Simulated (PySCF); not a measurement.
## Electronic structure of F3Ga3O3 in real space

```xyz
9

Ga   -1.6924    0.2626   -0.4603
F    -3.3427    0.5281   -0.9166
O    -0.8397   -1.2110   -0.9706
Ga    0.8560   -1.4974   -0.5241
F     1.6669   -2.9416   -1.0319
O     1.7012   -0.2735    0.4497
Ga    0.8806    1.2105    0.9806
F     1.7221    2.3951    1.9246
O    -0.8192    1.4578    0.5229
```

Geometry: PBE0-D3(BJ)/def2-SVP.

All numbers below come from CAM-B3LYP/def2-SVPD, SCF density, gas phase in PySCF.

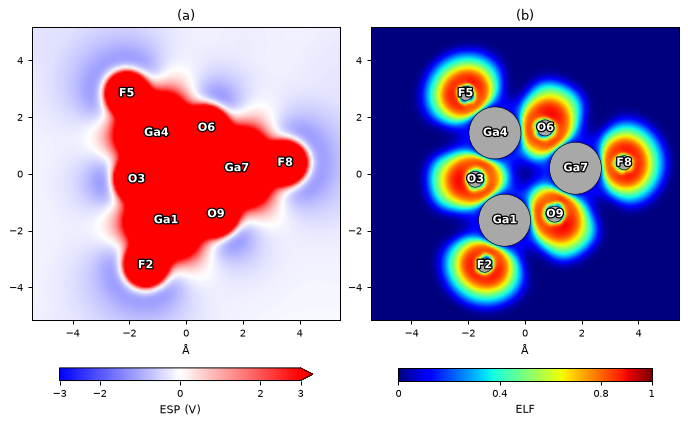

Figure 1. (a) molecular electrostatic potential; (b) ELF on the molecular plane. Grey discs cover the atomic cores in the ELF map.

What do the fields say about this system?

Answer. The plane passes through Ga, F and O nuclei.
Ga–F (1.73 Å): the ELF peaks at about 0.80 in the valence shell of F, 0.5 Å from its nucleus, and is about 0.15 at the midpoint.
Ga–O (1.78 Å): the ELF peaks at about 0.85 in the valence shell of O, 0.6 Å from its nucleus, and is about 0.20 at the midpoint.
The ELF also peaks beside F2, O9, O3, F8, O6 and F5, away from the bonds: lone-pair regions.
In this plane, outside the dense part of the molecule, the potential is most negative (−1.1 V) near O3, O6 and O9.

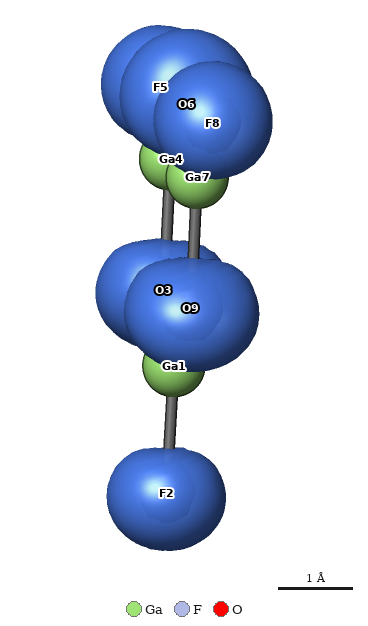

Figure 2. Isosurface of the electron localisation function at 0.75 (blue), seen at an oblique angle. Only the valence region is drawn (cores and ρ < 0.01 e/Å³ removed).

Where are the electrons localised?

Answer. At this value the surface marks out three regions wrapped around F (the valence shell of each) and three regions wrapped around O (the valence shell of each).

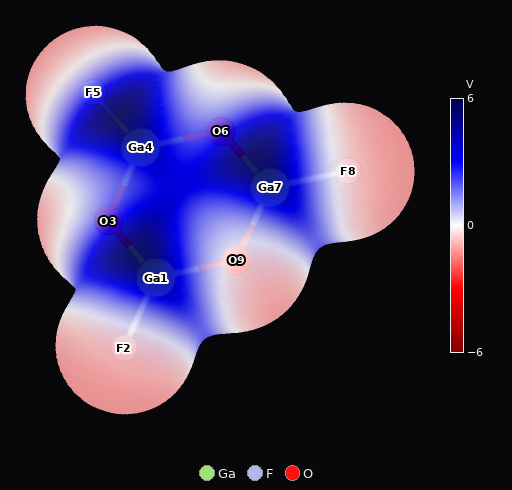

Figure 3. The molecular electrostatic potential painted on the density surface at 0.004 e/bohr³, seen at a tilt; the colour scale runs from red (negative) to blue (positive).

Describe the electrostatic potential map.

Answer. The most negative region (about −1.1 V, or −25 kcal/mol for a unit charge) lies over F2, F5 and F8, the most positive (about +5.6 V, or +129 kcal/mol for a unit charge) over Ga1, Ga4 and Ga7.

How polar is the molecule by this calculation?

Answer. Its dipole moment is 0.03 D.

Time and hardware: the TDDFT CAM-B3LYP/def2-SVPD run behind this (9 atoms in its input) took 7.5 min of wall time on one thread of Arm Neoverse V1, with a peak memory of 1.7 GiB. The host was shared with other jobs.
